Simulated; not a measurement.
## Electronic structure of AlGaH2O in real space

The calculation's input:

```
crystal:
  periodic: [false, false, false]
  atoms:
    - {symbol: Al, position_ang: [-2.079642, 0.304163, -0.924265]}
    - {symbol: Ga, position_ang: [-4.065090, -2.126269, -2.438441]}
    - {symbol: O, position_ang: [-3.040415, -0.871354, -1.655997]}
    - {symbol: H, position_ang: [-2.543496, 0.929411, 0.456699]}
    - {symbol: H, position_ang: [-0.736337, 0.754665, -1.635426]}
basis:
  gaussian:
    orbitals: def2-TZVPD
hamiltonian:
  xc: {name: PBE0}
output: {forces: true, orbitals: {seedname: orbitals}}
```

Run with:

```sh
dft run input.yaml --threads 2 --pin off --max-ram 4350MiB --events-out events.jsonl --progress --plain --runs-dir runs
```

Geometry: PBE0-D4/def2-TZVP.

Level of theory: isolated molecule in a Gaussian basis; Kohn-Sham density functional theory, functional PBE0.

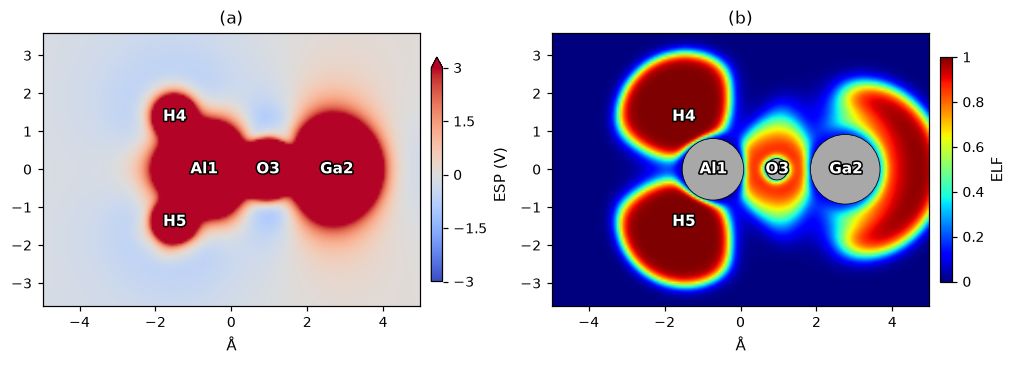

Figure 1. (a) electrostatic potential; (b) electron localisation function on the molecular plane. Grey discs cover the atomic cores in the ELF map.

**Interpret the plot.**

The plane passes through Al, Ga, O and H nuclei. Al–O (1.69 Å): the ELF peaks at about 0.85 in the valence shell of O, 0.6 Å from its nucleus, and is about 0.45 at the midpoint. Ga–O (1.80 Å): the ELF peaks at about 0.85 in the valence shell of O, 0.6 Å from its nucleus, and is about 0.20 at the midpoint. Al–H (1.59 Å): the ELF climbs to about 1 towards the hydrogen. The ELF also peaks beside O3, away from the bonds: lone-pair regions. In this plane, outside the dense part of the molecule, the potential is most negative (−0.9 V) near O3.

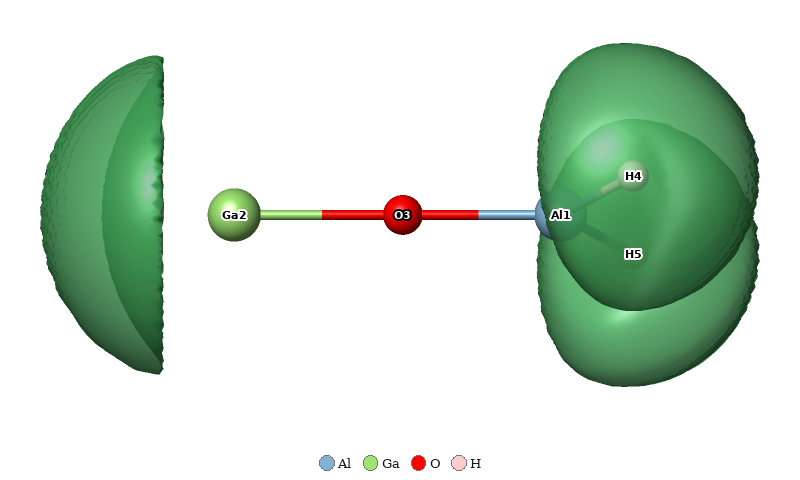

Figure 2. Isosurface of the electron localisation function at 0.9 (green), seen from one side. Core shells and regions of very low density are left out.

**Identify the bonds, lone pairs and shells in this picture.**

The ELF exceeds this value in two regions around hydrogen nuclei and one lobe on Ga, pointing away from the bonds (lone pairs).

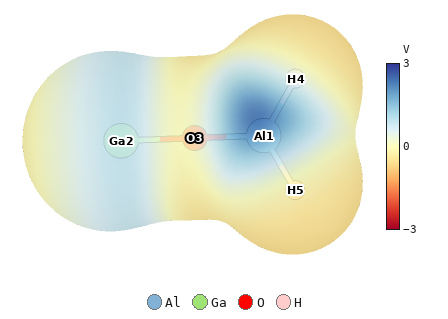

Figure 3. The electrostatic potential painted on the density surface at 0.001 e/bohr³, seen at a tilt; the colour scale runs from red (negative) to blue (positive).

**Where is the surface potential most negative and most positive?**

The most negative region (about −0.6 V, or −14 kcal/mol for a unit charge) lies over H4 and H5, the most positive (about +2.3 V, or +53 kcal/mol for a unit charge) over Al1.

**How polar is the molecule by this calculation?**

Its dipole moment is 0.95 D.

Run time: the run behind this (5 atoms in its input) took 6 s (wall time) on 2 threads of Intel Xeon at 2.5 GHz (Skylake/Cascade Lake). The host was shared with other jobs. The program was a development build.
